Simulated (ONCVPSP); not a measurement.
# Hg: pseudopotential generation

- system: mercury (Hg, Z = 80), core [Kr] 4d10 4f14, reference valence 5s2 5p6 5d10 6s1.5 6p0.5, valence charge 20.
- method: ONCV potential, PBEsol, scalar-relativistic, made with ONCVPSP 4.0.1

### Output (extracts)
```
ONCVPSP  (Optimized Norm-Conservinng Vanderbilt PSeudopotential)
scalar-relativistic version 4.0.1

#   n    l    f        energy (Ha)
    1    0    2.00    -3.0560854E+03
    2    0    2.00    -5.4167789E+02
    2    1    6.00    -4.6708487E+02
    3    0    2.00    -1.2856768E+02
    3    1    6.00    -1.0702236E+02
    3    2   10.00    -8.4367122E+01
    4    0    2.00    -2.8289254E+01
    4    1    6.00    -2.1226526E+01
    4    2   10.00    -1.2853949E+01
    4    3   14.00    -3.5698341E+00
    5    0    2.00    -4.3893567E+00
    5    1    6.00    -2.4891861E+00
    5    2   10.00    -4.0532552E-01
    6    0    1.50    -2.8361148E-01
    6    1    0.50    -5.8077205E-02

Reference configufation results
  iterations    29
  all-electron total energy (Ha)   -1.96172369D+04

Begin loop to  construct optimized pseudo wave functions
and semi-local pseudopoentials for all angular momenta

Calculating optimized projector #   1

 for l=   0

    Fraction of norm inside rc  0.853165
    Optimizing pswf for qcut=   8.29 a_B^-1,  ecut=  34.35 Ha
    Residual kinetic energy error=  6.10D-04 Ha

    Energy error per electron        Cutoff
         Ha          eV             Ha
         0.01000     0.27211       26.74
         0.00100     0.02721       32.95
         0.00010     0.00272      106.00
         0.00001     0.00027      132.19

Calculating optimized projector #   2

 for l=   0

    Fraction of norm inside rc  0.042662
    Optimizing pswf for qcut=   8.29 a_B^-1,  ecut=  34.35 Ha
    Residual kinetic energy error=  2.14D-04 Ha

    Energy error per electron        Cutoff
         Ha          eV             Ha
         0.01000     0.27211       22.81
         0.00100     0.02721       30.19
         0.00010     0.00272       39.98
         0.00001     0.00027       89.39

Calculating optimized projector #   1

 for l=   1

    Fraction of norm inside rc  0.930218
    Optimizing pswf for qcut=   8.91 a_B^-1,  ecut=  39.71 Ha
    Residual kinetic energy error=  5.12D-07 Ha

    Energy error per electron        Cutoff
         Ha          eV             Ha
         0.01000     0.27211       12.38
         0.00100     0.02721       21.95
         0.00010     0.00272       29.81
         0.00001     0.00027       34.44

Calculating optimized projector #   2

 for l=   1

    Fraction of norm inside rc  0.022187
    Optimizing pswf for qcut=   8.91 a_B^-1,  ecut=  39.71 Ha
    Residual kinetic energy error=  2.55D-07 Ha

    Energy error per electron        Cutoff
         Ha          eV             Ha
         0.01000     0.27211        8.50
         0.00100     0.02721       12.25
         0.00010     0.00272       25.12
         0.00001     0.00027       32.25

   Wellstate for l =  2  n =  7
     eigenvalue =   1.1947
     asymptotic potential =   1.6947
     half-point radius =  5.1264

Calculating optimized projector #   1

 for l=   2

    Fraction of norm inside rc  0.749444
    Optimizing pswf for qcut=   8.21 a_B^-1,  ecut=  33.69 Ha
    Residual kinetic energy error=  4.16D-07 Ha

    Energy error per electron        Cutoff
         Ha          eV             Ha
         0.01000     0.27211       17.52
         0.00100     0.02721       22.42
         0.00010     0.00272       26.38
         0.00001     0.00027       29.68

Calculating optimized projector #   2

 for l=   2

    Fraction of norm inside rc  0.066374
    Optimizing pswf for qcut=   8.21 a_B^-1,  ecut=  33.69 Ha
    Residual kinetic energy error=  1.48D-07 Ha

    Energy error per electron        Cutoff
         Ha          eV             Ha
         0.01000     0.27211       14.82
         0.00100     0.02721       20.21
         0.00010     0.00272       24.74
         0.00001     0.00027       28.56

   Wellstate for l =  3  n =  5
     eigenvalue =   0.0700
     asymptotic potential =   0.5700
     half-point radius = 33.0717

   Wellstate for l =  3  n =  6
     eigenvalue =   0.8700
     asymptotic potential =   1.3700
     half-point radius =  6.6728

   Wellstate for l =  3  n =  7
     eigenvalue =   1.6700
     asymptotic potential =   2.1700
     half-point radius =  5.7808

Calculating optimized projector #   1

 for l=   3

    Fraction of norm inside rc  0.000009
    Optimizing pswf for qcut=   6.99 a_B^-1,  ecut=  24.44 Ha
    Residual kinetic energy error=  4.58D-09 Ha

    Energy error per electron        Cutoff
         Ha          eV             Ha
         0.01000     0.27211        0.10
         0.00100     0.02721        0.29
         0.00010     0.00272        0.60
         0.00001     0.00027        3.00

Calculating optimized projector #   2

 for l=   3

    Fraction of norm inside rc  0.051188
    Optimizing pswf for qcut=   6.99 a_B^-1,  ecut=  24.44 Ha
    Residual kinetic energy error=  1.76D-04 Ha

    Energy error per electron        Cutoff
         Ha          eV             Ha
         0.01000     0.27211       10.39
         0.00100     0.02721       18.84
         0.00010     0.00272       26.51
         0.00001     0.00027       77.21

Calculating optimized projector #   3

 for l=   3

    Fraction of norm inside rc  0.117958
    Optimizing pswf for qcut=   6.99 a_B^-1,  ecut=  24.44 Ha
    Residual kinetic energy error=  1.17D-03 Ha

    Energy error per electron        Cutoff
         Ha          eV             Ha
         0.01000     0.27211       16.05
         0.00100     0.02721       26.19
         0.00010     0.00272      131.80
         0.00001     0.00027      151.75

Construct Vanderbilt / Kleinmman-Bylander projectors

B matrix Hermiticity error, ll=   0
   1   2    8.3950E-04

  Orthonormal projector coefficients  1.3740E+01 -1.2863E+00

B matrix Hermiticity error, ll=   1
   1   2    2.3391E-04

  Orthonormal projector coefficients  2.0077E+00 -3.3001E-01

B matrix Hermiticity error, ll=   2
   1   2   -1.7265E-04

  Orthonormal projector coefficients -1.0107E+00  4.5961E-01

B matrix Hermiticity error, ll=   3
   1   2    1.3451E-07
   1   3   -4.6678E-07
   2   3    2.0291E-05

  Orthonormal projector coefficients -6.5551E+01 -3.2976E+01  5.2377E-01

Pseudoatom total energy -154.514106

Diagnostic tests using Vanderbilt-Kleinman-Bylander pseudopotentials
  1 or more projectors used as specified by nproj input data

   l    rcore       rmatch      e in        delta e   norm test  slope test

   0   1.2027429   1.2392608  -4.3893567  -0.0000211   1.0003291   1.0003409
   0   1.2027429   1.2392608  -0.2836115   0.0000162   1.0001058   1.0001014

   1   1.6027872   1.6514513  -2.4891861   0.0000012   1.0002601   1.0002618
   1   1.6027872   1.6514513  -0.0580772   0.0000034   1.0000612   1.0000536

   2   1.8064897   1.8613386  -0.4053255   0.0000028   1.0001194   1.0001387
   2   1.8064897   1.8613386   1.1946745   0.0000270   1.0003250   1.0003250

   3   1.7015930   1.7532570   0.0700000   0.0000166   1.0001088   1.0001088
   3   1.7015930   1.7532570   0.8700000   0.0000246   1.0001269   1.0001269
   3   1.7015930   1.7532570   1.6700000   0.0000285   1.0001919   1.0001919

 Testing for bound ghosts
   n   l    E NL Schr. Eq   E Basis Diag.   E Cutoff

   1   0       -4.389378       -4.389372    182.15
   2   0       -0.283595       -0.106102    182.15

   2   1       -2.489185       -2.489184    154.57
   3   1       -0.058074        0.074107    154.57

   3   2       -0.405323       -0.404723    105.70

       3                       -6.804952    169.00  WARNING - GHOST(-)

 Testing for highly-localized positive-energy ghosts
       l    <radius>/rc     E Basis Diag.   E Cutoff

       3        0.831337       65.909520    169.00  WARNING - GHOST(+)

       3        0.334651       95.808735    169.00  WARNING - GHOST(+)

Test configuration 0

   n   l     f        eae           eps        diff
   1   0  2.0000-3056.08544941
   2   0  2.0000 -541.67789349
   2   1  6.0000 -467.08487083
   3   0  2.0000 -128.56767527
   3   1  6.0000 -107.02235533
   3   2 10.0000  -84.36712231
   4   0  2.0000  -28.28925406
   4   1  6.0000  -21.22652573
   4   2 10.0000  -12.85394949
   4   3 14.0000   -3.56983410
   5   0  2.0000   -4.38935671   -4.38937781   -2.11D-05
   5   1  6.0000   -2.48918607   -2.48918488    1.19D-06
   5   2 10.0000   -0.40532552   -0.40532274    2.78D-06
   6   0  1.5000   -0.28361148   -0.28359525    1.62D-05
   6   1  0.5000   -0.05807721   -0.05807383    3.37D-06

    Total energies and differences
      AE_ref= -1.96172369D+04  AE_tst= -1.96172369D+04  dif=  0.00D+00
      PS_ref= -1.54514106D+02  PS_tst= -1.54514106D+02  dif= -2.84D-14
      PSP excitation error=  2.84D-14

Test configuration 1

   n   l     f        eae           eps        diff
   1   0  2.0000-3056.04166317
   2   0  2.0000 -541.63490655
   2   1  6.0000 -467.04189027
   3   0  2.0000 -128.52440989
   3   1  6.0000 -106.97909135
   3   2 10.0000  -84.32393655
   4   0  2.0000  -28.24581757
   4   1  6.0000  -21.18309422
   4   2 10.0000  -12.81054601
   4   3 14.0000   -3.52640865
   5   0  2.0000   -4.34552231   -4.34547557    4.67D-05
   5   1  6.0000   -2.44504919   -2.44504309    6.10D-06
   5   2 10.0000   -0.36307045   -0.36307963   -9.18D-06
   6   0  2.0000   -0.25234442   -0.25231943    2.50D-05

    Total energies and differences
      AE_ref= -1.96172369D+04  AE_tst= -1.96173471D+04  dif= -1.10D-01
      PS_ref= -1.54514106D+02  PS_tst= -1.54624357D+02  dif= -1.10D-01
      PSP excitation error=  2.46D-05

Test configuration 2

   n   l     f        eae           eps        diff
   1   0  2.0000-3056.37616635
   2   0  2.0000 -541.96677191
   2   1  6.0000 -467.37380944
   3   0  2.0000 -128.85686325
   3   1  6.0000 -107.31155052
   3   2 10.0000  -84.65616115
   4   0  2.0000  -28.57868655
   4   1  6.0000  -21.51595574
   4   2 10.0000  -13.14332856
   4   3 14.0000   -3.85924601
   5   0  2.0000   -4.67953742   -4.67980069   -2.63D-04
   5   1  6.0000   -2.78024740   -2.78034974   -1.02D-04
   5   2 10.0000   -0.69367950   -0.69365485    2.47D-05
   6   0  1.0000   -0.54249406   -0.54249593   -1.87D-06

    Total energies and differences
      AE_ref= -1.96172369D+04  AE_tst= -1.96169524D+04  dif=  2.84D-01
      PS_ref= -1.54514106D+02  PS_tst= -1.54229521D+02  dif=  2.85D-01
      PSP excitation error= -1.05D-04

Test configuration 3

psatom: WARNING lschvkbb convergence error n,l,iter=   3   1   4
ea(ii),et,emin,emax -6.261301E-02 -6.887431E-02 -6.887431E-02 -6.887431E-02
run_config: WARNING for fully non-local PS atom, stg. 1
 WARNING no output for configuration 4

Test configuration 4

   n   l     f        eae           eps        diff
   1   0  2.0000-3056.44589411
   2   0  2.0000 -542.03504315
   2   1  6.0000 -467.44203010
   3   0  2.0000 -128.92571879
   3   1  6.0000 -107.38039718
   3   2 10.0000  -84.72486859
   4   0  2.0000  -28.64785496
   4   1  6.0000  -21.58510125
   4   2 10.0000  -13.21240651
   4   3 14.0000   -3.92834118
   5   0  2.0000   -4.74908096   -4.74942704   -3.46D-04
   5   1  6.0000   -2.84993131   -2.85001110   -7.98D-05
   5   2 10.0000   -0.75857431   -0.75852659    4.77D-05
   6   1  1.0000   -0.30769443   -0.30770207   -7.64D-06

    Total energies and differences
      AE_ref= -1.96172369D+04  AE_tst= -1.96166764D+04  dif=  5.60D-01
      PS_ref= -1.54514106D+02  PS_tst= -1.53953507D+02  dif=  5.61D-01
      PSP excitation error= -1.71D-04
```

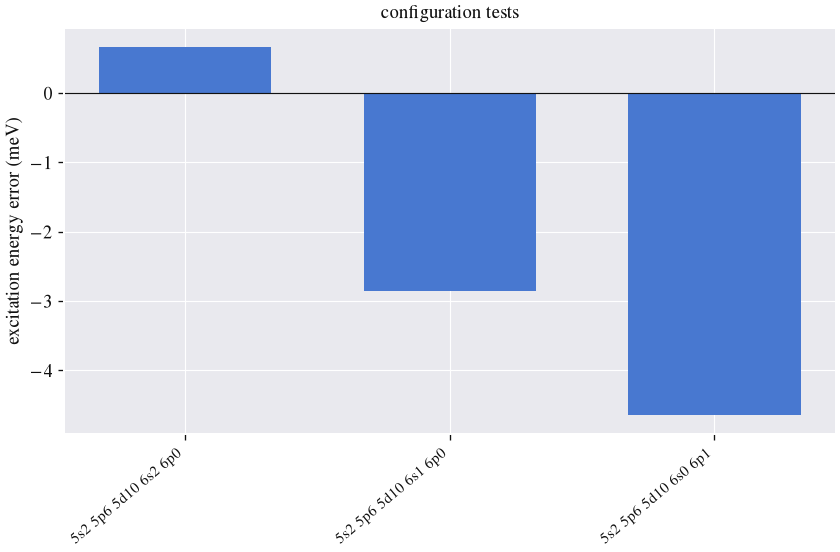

Errors, all-electron minus pseudo, of the energies of valence configurations relative to the unpolarised reference 5s2 5p6 5d10 6s1.5 6p0.5. Not all tests gave a result: 1 of 4 tests not solved.

- Worst configuration: 5s2 5p6 5d10 6s0 6p1 (charge +1): the error is -4.7 meV on an all-electron energy of +15.25 eV relative to the reference, or 0.031 %.
- Configurations within 10 meV and within 50 meV: 3 and 3 of 3.
- Errors in meV: 5s2 5p6 5d10 6s2 6p0: +0.7; 5s2 5p6 5d10 6s1 6p0: -2.9; 5s2 5p6 5d10 6s0 6p1: -4.7. The potential isn't sound: its ghost test gives GHOST(-) flagged for f at -185.2 eV; no localised positive-energy state flagged (flags above 300 eV left out).

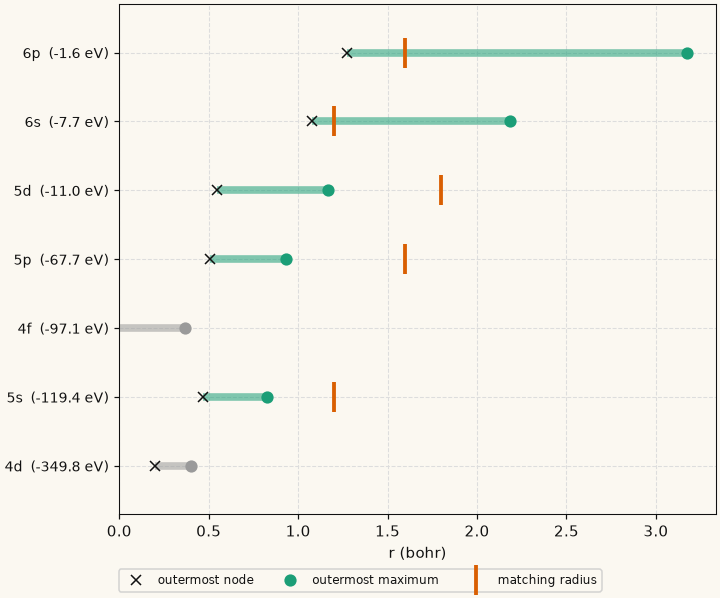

Outer shells of the all-electron reference atom: each bar runs from the outermost node (or the nucleus) to the outermost maximum of u(r); the tick is the radius chosen for the pseudo-wave. Shells without a tick have no pseudo-wave of their own. Levels, nodes and maxima are from ld1.x, scalar-relativistic.

- Radii against the shells: 5s: 1.20 bohr, outside the maximum; 5p: 1.60 bohr, outside the maximum; 5d: 1.80 bohr, outside the maximum; 6s: 1.20 bohr, between node and maximum; 6p: 1.60 bohr, between node and maximum.

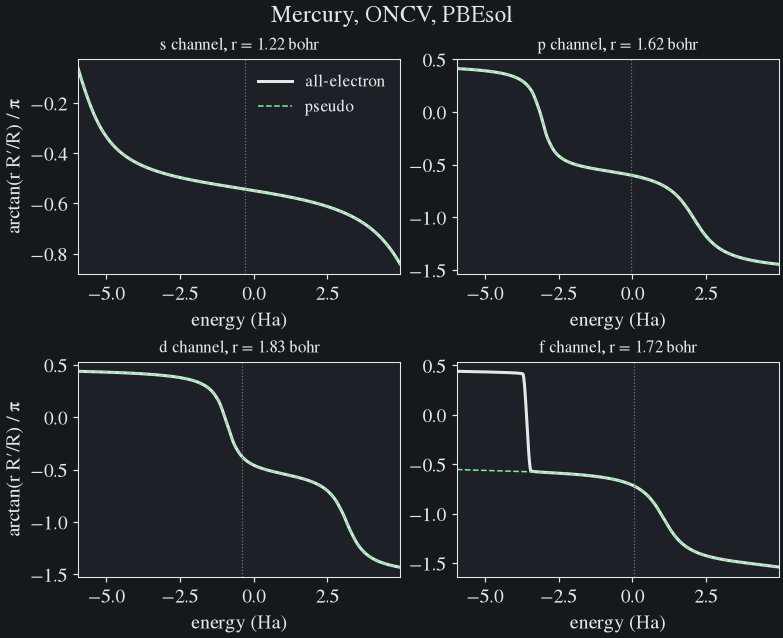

Unwrapped phase arctan(r R′/R) in units of π against energy, all-electron (solid) and pseudo (dashed); the pseudo phase is matched to the all-electron one at the reference energy. Here R(r) is the radial function. A near-vertical step is a level narrower than the spacing of the points behind the curves. The dotted line marks the reference energy of the channel.

- Ghost states: Going away from the reference energies, the phases part by more than π/2 in: f at about -3.6 Ha (below its reference energy, pseudo phase lower, at the 4f core level, which only the all-electron atom has). Such a step is either a state that only one of the two atoms has or an ordinary level shifted in energy. The separate test gives: GHOST(-) flagged for f at -185.2 eV; no localised positive-energy state flagged (flags above 300 eV left out). The bound ghosts lie below the range of the plot.
- Range over which the phases agree within 0.05 rad: s: over the whole range drawn; p: over the whole range drawn; d: over the whole range drawn; f: from about -3.5 Ha upwards.

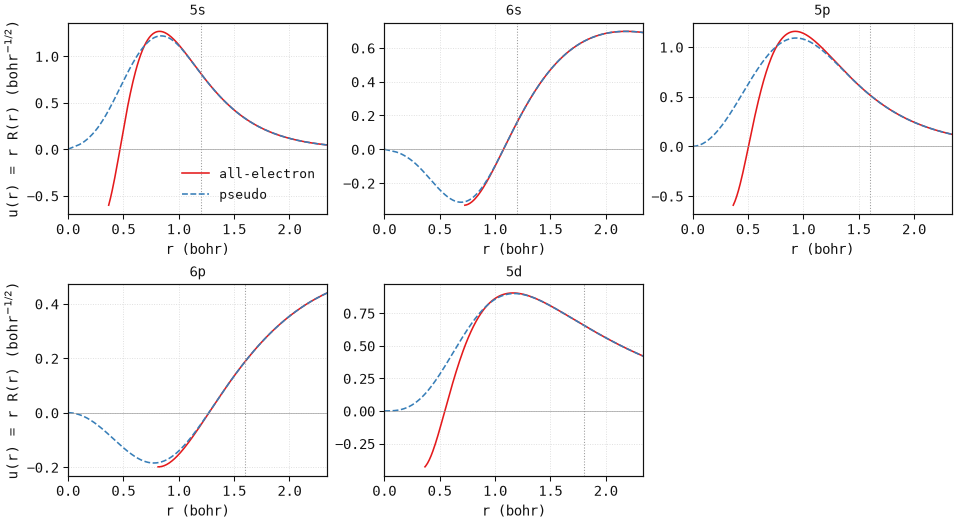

Pseudo-waves (dashed) against the all-electron radial functions (solid). Dotted lines mark the matching radii. The innermost oscillations of some all-electron curves aren't drawn. Pseudo-waves: 5s has no node; 6s has a node at about 1.1 bohr; 5p has no node; 6p has a node at about 1.3 bohr; 5d has no node. A node in 6s and 6p is expected, since a lower shell of the same l is also in the valence and the two must stay orthogonal.

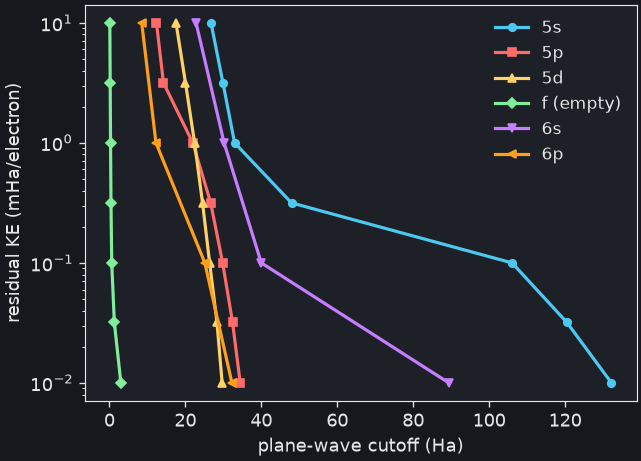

Residual kinetic energy of the pseudo-waves (the first of each channel, and further valence shells) beyond the plane-wave cutoff, as the generator prints it.

- Cutoffs for the occupied states: 33 Ha for 1 mHa and 106 Ha for 0.1 mHa per electron. The first is set by 5s.
- Cutoffs for 1 mHa per electron: 5s: 33 Ha; 6s: 30 Ha; 5d: 22 Ha; 5p: 22 Ha; 6p: 12 Ha; f (empty): 0.3 Ha.

### Input
```
# ATOM AND REFERENCE CONFIGURATION
# atsym  z   nc   nv     iexc    psfile
  Hg 80.00   10    5  -116133      upf
#
#   n    l    f
    1    0    2.00
    2    0    2.00
    2    1    6.00
    3    0    2.00
    3    1    6.00
    3    2   10.00
    4    0    2.00
    4    1    6.00
    4    2   10.00
    4    3   14.00
    5    0    2.00
    5    1    6.00
    5    2   10.00
    6    0    1.50
    6    1    0.50
#
# PSEUDOPOTENTIAL AND OPTIMIZATION
# lmax
    3
#
#   l,   rc,      ep,       ncon, nbas, qcut
    0    1.20    0.00    4    8    8.30
    1    1.60    0.00    4    9    8.90
    2    1.80    0.00    4    8    8.20
    3    1.70    0.07    4    8    7.00
#
# LOCAL POTENTIAL
# lloc, lpopt,  rc(5),   dvloc0
    4    2    1.15    3.00
#
# VANDERBILT-KLEINMAN-BYLANDER PROJECTORs
# l, nproj, debl
    0    2    1.50
    1    2    2.20
    2    2    1.60
    3    3    0.80
#
# MODEL CORE CHARGE
# icmod, fcfact, rcfact
    0    0.00    0.00
#
# LOG DERIVATIVE ANALYSIS
# epsh1, epsh2, depsh
   -6.00    5.00    0.04
#
# OUTPUT GRID
# rlmax, drl
    6.00    0.01
#
# TEST CONFIGURATIONS
# ncnf
    4
# nvcnf
#   n    l    f
    5
    5    0    2.00
    5    1    6.00
    5    2   10.00
    6    0    2.00
    6    1    0.00
#
    5
    5    0    2.00
    5    1    6.00
    5    2   10.00
    6    0    1.00
    6    1    0.00
#
    5
    5    0    2.00
    5    1    6.00
    5    2   10.00
    6    0    0.00
    6    1    0.00
#
    5
    5    0    2.00
    5    1    6.00
    5    2   10.00
    6    0    0.00
    6    1    1.00
#
```

Launched with:
```bash
oncvpsp.x < Hg.dat > Hg.out
```

### Summary

- outcome: generated, with a ghost state
- cutoffs needed: 33 Ha and 106 Ha (the cutoffs at which the residual kinetic energy of the hardest occupied pseudo-wave falls to 1 and 0.1 mHa per electron)
- ghost test: GHOST(-) flagged for f at -185.2 eV; no localised positive-energy state flagged (flags above 300 eV left out)
- configuration tests: 1 of 4 tests not solved
- largest excitation error among the tests solved: -4.7 meV (all-electron minus pseudo) for 5s2 5p6 5d10 6s0 6p1
- range over which the phases arctan(r R′/R) at the test radius agree within 0.05 rad (a looser test near the poles than one of phase shifts): s: over the whole range computed; p: over the whole range computed; d: over the whole range computed; f: from about -3.5 Ha upwards
- hardware: 1 CPU thread, shared host
- wall time: 7 s

### Notes

The potential has a bound ghost state, so it can't be used as it stands. Warnings of the program, in the generation or the tests: psatom: WARNING lschvkbb convergence error n,l,iter= 3 1 4.
